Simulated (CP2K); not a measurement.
Consider benzaldehyde at its PBE geometry (Å).

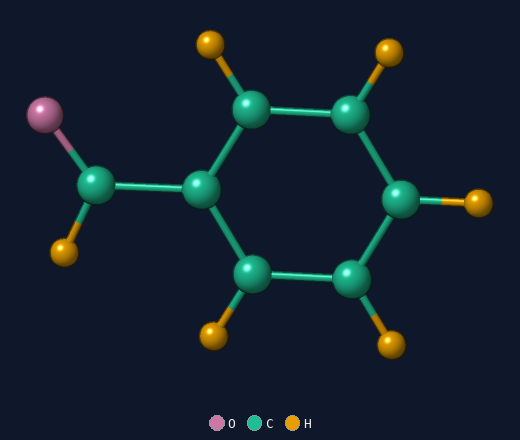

The molecule (oxygen pink, carbon teal, hydrogen orange).

```xyz
14

O     2.8740   -1.4553   -0.1310
C     2.3126   -0.3712   -0.2546
C     0.8588   -0.1455   -0.0936
C     0.3349    1.1477   -0.2523
C    -1.0350    1.3722   -0.1010
C    -1.8843    0.3047    0.2085
C    -1.3659   -0.9889    0.3660
C    -0.0007   -1.2140    0.2157
H     2.9011    0.5463   -0.5072
H     1.0062    1.9741   -0.4938
H    -1.4430    2.3754   -0.2229
H    -2.9541    0.4787    0.3268
H    -2.0339   -1.8158    0.6064
H     0.4293   -2.2085    0.3330
```

Method: CP2K XAS_TDP, all-electron GAPW, PBEh(45%), aug-cc-pVDZ, TDA, no relativity.

Question: Predict the bright core excitations at the C K edge.

Leading lines: C2 281.49 eV, C3 281.16 eV, C4 281.02 eV, C5 281.43 eV and C6 280.99 eV. The leading line of an atom is its first one with 35 % of the strongest within 2.5 eV of its lowest line over the strength cut. 

The first six lines of each atom with a strength over 0.0015:

```
                     atom  energy (eV)  states  strength, one atom
C2 (bonded to C, O and H)       281.49       1              0.0616
                                286.63       1              0.0168
                                286.66       1              0.0082
                                287.58       1              0.0016
                                288.22       1              0.0030
                                288.24       1              0.0050
       C3 (bonded to 3 C)       281.16       1              0.0304
                                283.30       1              0.0039
                                284.01       1              0.0214
                                286.28       1              0.0032
                                287.18       1              0.0024
                                287.51       1              0.0038
 C4 (bonded to 2 C and H)       281.02       1              0.0512
                                283.00       1              0.0031
                                284.66       1              0.0125
                                285.66       1              0.0024
                                286.31       1              0.0022
                                287.16       1              0.0041
 C5 (bonded to 2 C and H)       281.43       1              0.0494
                                282.62       1              0.0023
                                284.42       1              0.0115
                                285.47       1              0.0035
                                285.68       1              0.0034
                                286.13       1              0.0045
 C6 (bonded to 2 C and H)       280.99       1              0.0504
                                284.55       1              0.0118
                                285.48       1              0.0082
                                285.83       1              0.0021
                                286.35       1              0.0018
                                287.21       2              0.0065
```

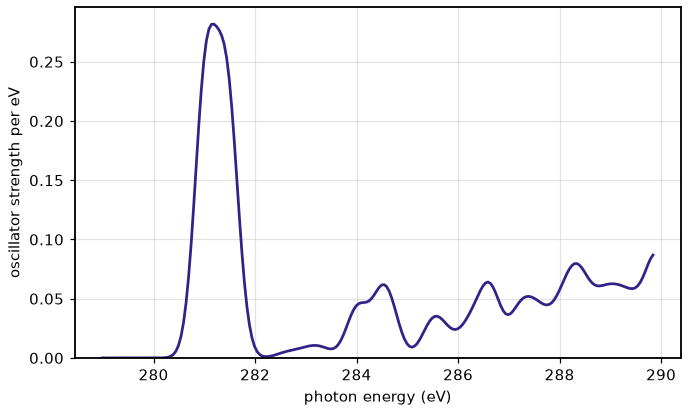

All atoms added, broadened by 0.5 eV.

Lines are vertical, at one geometry, with no vibrational structure. Without a correction of the core level, line positions, and the gaps between valence and Rydberg lines, follow the share of exact exchange. At this level such K lines come out 3 to 6 eV under measured ones. Atoms with the same bonds but other surroundings in this conformer are left out. These values hold no scalar relativity, about 0.1 eV for C 1s. Rydberg lines, and the discretised continuum above threshold, depend on the basis and the box.

Run time: 81 s on 4 threads of Arm Neoverse V2, shared host (CP2K, core-level spectrum, PBEh(45%), all-electron, C7H6O, 14 atoms, basis aug-cc-pVDZ).

[Banner, clock and machine lines of the logs are left out without a mark of their own.]

[Logs are printed without paths, hosts, clocks, repeated set-up lines and the standing remarks that a program may print on its own settings, such as how far it seeks lower states.]

[Hosts, paths, dates, database ids (printed as entryN), source tags and the programs' standing remarks are cut or masked in the printed files.]
